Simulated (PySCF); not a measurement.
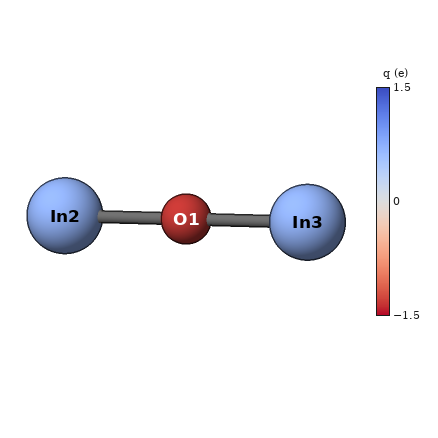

Atoms are coloured by their atomic polar tensor charges. Computed geometry: PBE0/def2-TZVP with core potentials optimisation. Properties computed with RKS-based PBE0, O def2-TZVP, In def2-TZVP with ECP28; scalar-relativistic core potentials; density fitting (PySCF 2.14.0).

Give the atomic polar tensor charges atom by atom.

```
atom  value (e)
  O1      −1.31
 In2       0.66
 In3       0.66
```

Run time: the PySCF run behind this (3 atoms in its input) took 21 s of wall time on 4 threads of Arm Neoverse V1. The host was shared with other jobs, which can slow a run.
